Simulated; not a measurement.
# Run report: SiCl$_{2}$OF (charge +1), single-point calculation

- system: SiCl$_{2}$OF, charge +1
- method: wB97M-V/def2-SVP, RKS

The geometry was optimised with B3LYP/def2-SVP.

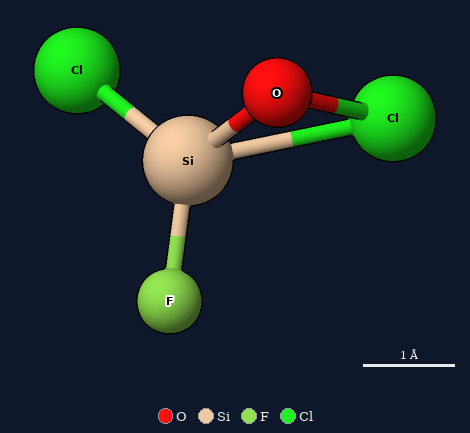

*The structure (ball-and-stick view, seen at a tilt).*

The input
```yaml
crystal:
  periodic: [false, false, false]
  atoms:
    - {symbol: O, position_ang: [0.649592, -1.267226, -0.145149]}
    - {symbol: Si, position_ang: [0.077345, 0.222122, 0.290106]}
    - {symbol: F, position_ang: [-1.007307, 0.277993, 1.422303]}
    - {symbol: Cl, position_ang: [-0.644217, -1.194518, -1.385663]}
    - {symbol: Cl, position_ang: [0.974388, 1.888129, -0.223097]}
basis:
  gaussian: {orbitals: def2-SVP}
total_charge: 1
hamiltonian: {xc: {name: wB97M-V}}
```

Machine: 1 thread of Arm Neoverse V2, 24 GiB of memory available, shared host.

Launched with:
```bash
dft run job.yaml --threads 1 --pin off --max-ram 3480MiB --events-out events.jsonl --progress --plain --runs-dir runs
```

What the program printed
```
Functional definition: wB97M-V
  name "wB97M-V"
  parameter omega = 0.3/bohr
  parameter cx = 0.15
  parameter cx01 = 1.007
  parameter cx10 = 0.259
  parameter css00 = 0.443
  parameter css04 = -1.437
  parameter css10 = -4.535
  parameter css20 = -3.390
  parameter css43 = 4.278
  parameter cos00 = 1.000
  parameter cos10 = 1.358
  parameter cos20 = 2.924
  parameter cos21 = -8.812
  parameter cos60 = -1.390
  parameter cos61 = 9.142
  parameter b = 6.0
  parameter c = 0.01
  gx(w, u) = 1 - cx + cx01*u + cx10*w
  gss(w, u) = css00 + css04*u^4 + css10*w + css20*w^2 + css43*w^4*u^3
  gos(w, u) = cos00 + cos10*w + (cos20 + cos21*u)*w^2 + (cos60 + cos61*u)*w^6
  exchange = spin_sum(e_x_unif_sr(omega)*gx(b97_w, b97_u_x)) + cx*exact_x_sr(omega) + exact_x_lr(omega)
  correlation = spin_sum(e_c_pw_mod_same_spin*gss(b97_w, b97_u_same))
      + integral(e_c_pw_mod_opposite_spin*gos(b97_w_opposite, b97_u_opposite)) + vv10(b, c)
737 factors; integrals over basis functions are off by at most 7.5e-4 eV
179 factors; integrals over basis functions are off by at most 5.2e-6 eV
mean field evaluation 1: about -37655.1444 eV, gradient 6.4e1 eV
mean field evaluation 2: about -37650.2777 eV, gradient 8.5e1 eV
mean field evaluation 4: about -37662.3034 eV, gradient 3.6e0 eV
mean field evaluation 8: about -37662.3764 eV, gradient 2.3e-1 eV
mean field evaluation 16: about -37662.3766 eV, gradient 2.8e-4 eV
mean field -37662.37661308 eV, -1384.0668120549 hartree, gradient 6.3e-5 eV, S^2 0.000000; 0 other end points of the search recorded, 0 dependent functions left out
reference -37662.37663967 eV, -1384.0668130320 hartree; 32, 32 occupied and 50, 50 virtual orbitals, 737 factors
Total energy: -37662.37663967 eV, -1384.0668130320 hartree
```

Key numbers

| quantity | value |
| --- | --- |
| outcome | converged |
| total energy | −1384.066813 hartree |
| basis functions | 82 |
| SCF solution under orbital rotations | stable |
| wall time | 11 s |
| peak memory | 0.22 GiB |
